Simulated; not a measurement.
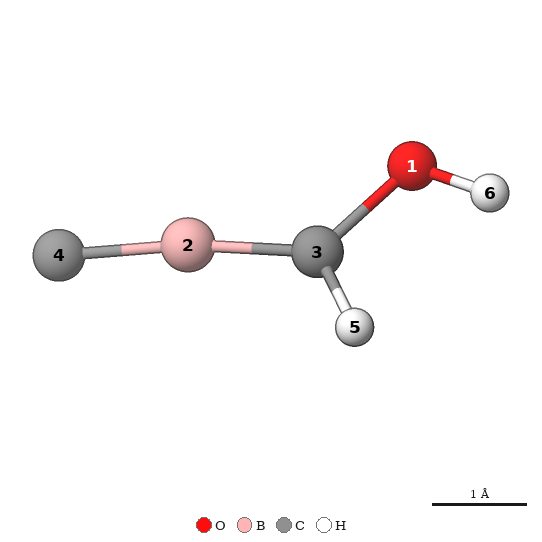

The view is orthographic, and the bar gives the scale. State: charge −1, singlet. Computed geometry: PBE-D4/def2-SVPD optimisation. No frequency run is at hand to confirm it as a minimum.

Reconstruct the coordinates (Å) as seen: x to the right, y up, z towards the viewer, origin at the mean of the atomic positions.

```xyz
6
C2H2BO
O    1.16   0.79  -0.20
B   -1.23  -0.06  -0.32
C    0.15  -0.13   0.13
C   -2.61  -0.17  -0.64
H    0.54  -0.93   0.79
H    1.99   0.50   0.23
```

The calculation behind this (6 atoms in its input) took 20 s on 2 threads of Arm Neoverse V2. The host was shared with other jobs. The program was a development build.
